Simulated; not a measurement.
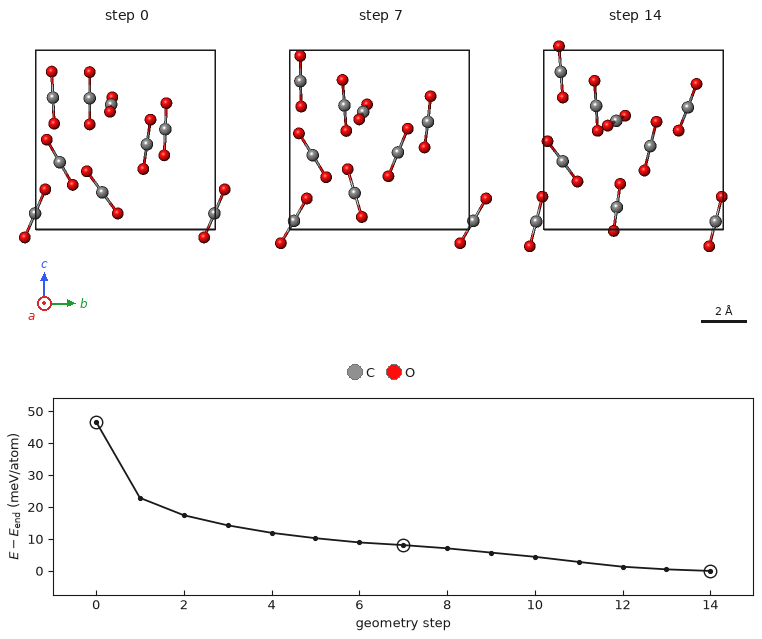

Frames of a relaxation of an amorphous cell of composition CO2, marked on the history of the run. Style: ball-and-stick. Shown: the cell of the calculation, along the a axis.

The cell holds 8 CO2. The run prepares the start of a later molecular dynamics calculation, from a guessed geometry.

Method: DFT LDA, scalar-relativistic, plane waves, PAW. Settings: plane-wave cutoff 420 eV; k-point mesh 1 × 1 × 1; occupations fermi dirac; smearing width 0.05 eV; no spin polarisation; atoms relaxed in a fixed cell; force threshold 0.3 eV/Å; at most 15 steps.

Describe the path.

The relaxation stopped without meeting its thresholds, so the last structure isn't shown to be converged. It used up its limit of 15 steps. An O atom moves most: 1.60 Å along [1 1 1]. By element the largest moves are O 1.60 Å, C 1.36 Å. The cell doesn't change. Near-neighbour distances that change, for instance: C–O 1.179 → 1.159 Å. Over 14 geometry steps the energy falls by 46.8 meV per atom. The largest force component goes from 2 to 0.95 eV/Å. The forces were under the threshold at step 3 (counted from 0), but the run went on from there. Cost: 47 s on 1 thread of Arm Neoverse V1, with other jobs on the host, peak memory 0.43 GiB. From step 0 to 7: an O atom moves most (1.24 Å), energy −38.7 meV per atom. From step 7 to 14: an O atom moves most (1.12 Å), energy −8.1 meV per atom.

Limits of the set-up: the periodic images lie only 8.1 Å apart, so the values are limited by the cell's size.
